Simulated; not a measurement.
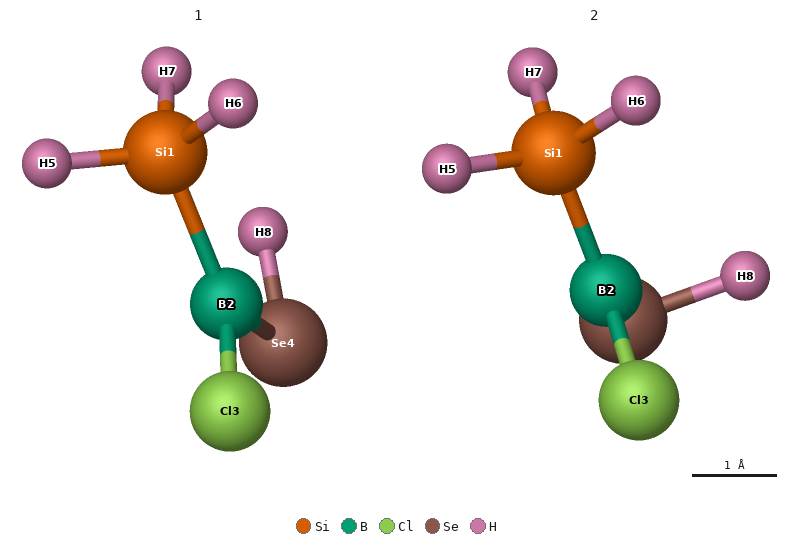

Two geometries of BSiH$_{4}$SeCl, drawn at one scale. One is the start of a relaxation, the other its converged end. A ball-and-stick model, seen from a free direction.

Theory: RKS revPBE/def2-SVP. (no spin polarisation; force threshold 0.015 eV/Å; at most 40 steps)

Which geometry has the lower energy?

Answer. Structure 1 is the relaxed one. The run was meant to prepare an end point of a later path (torsion) calculation, from a guessed geometry; whether the relaxed structure still is that end point isn't judged here. After 16 geometry steps the energy has fallen by 22.8 kcal/mol. Largest force component: 2.9 eV/Å at the start, 0.015 eV/Å at the end. The forces were under the threshold at step 11 (counted from 0), but the run went on from there. The largest move after the best rigid fit is that of H8, 1.23 Å. Largest moves by element: H 1.23 Å, Se 0.79 Å, B 0.29 Å, Cl 0.26 Å, Si 0.09 Å. Among the contacts that change: Si1–B2 1.882 → 2.035 Å, Se4–H8 1.561 → 1.487 Å, B2–Cl3 1.827 → 1.780 Å, B2–Se4 1.972 → 1.946 Å. Among the angles between lasting bonds that change: B2–Se4–H8 89.0° → 95.6°, Si1–B2–Se4 121.7° → 124.8°, Cl3–B2–Se4 119.3° → 116.2°. Among other motions, groups turn about B2–Se4 by about 90°. The run took 18 s on 2 threads of Intel(R) Xeon(R) Platinum 8559C (Emerald Rapids), on a shared host, peak memory 0.17 GiB.
